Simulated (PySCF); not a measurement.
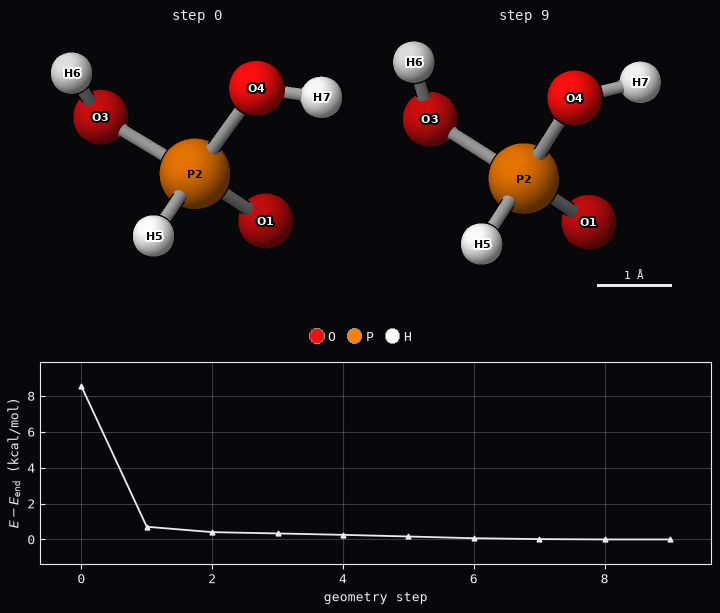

First and last geometry of a relaxation of PH$_{3}$O$_{3}$, with the history of the run. Style: ball-and-stick. Shown from a free direction.

The start comes from GFN2-xTB. Its atoms were then displaced at random by about 0.03 Å.

The calculation used PBE0-D3(BJ)/def2-SVP geometry optimisation, gas phase in PySCF. 

**Read the history and describe the run.**

It converged. After 9 geometry steps the energy has fallen by 8.54 kcal/mol. The largest move after the best rigid fit is that of H6, 0.26 Å. By element the largest moves are H 0.26 Å, O 0.21 Å, P 0.07 Å. Among the contacts that change: O4–H7 0.895 → 0.967 Å, P2–O4 1.687 → 1.624 Å, P2–H5 1.370 → 1.411 Å, O1–P2 1.491 → 1.473 Å. Bond angles that change, for instance: O1–P2–O4 108.2° → 115.8°, O4–P2–H5 105.5° → 101.2°, O3–P2–O4 105.7° → 102.7°. Among other motions, groups turn about P2–O4 by about 25°, P2–O3 by about 20°.

Cost: the PBE0-D3(BJ)/def2-SVP geometry optimisation behind this (7 atoms in its input) took 15 s of wall time on one thread of Intel Xeon Platinum 8488C, with a peak memory of 0.31 GiB. The host was shared with other jobs.
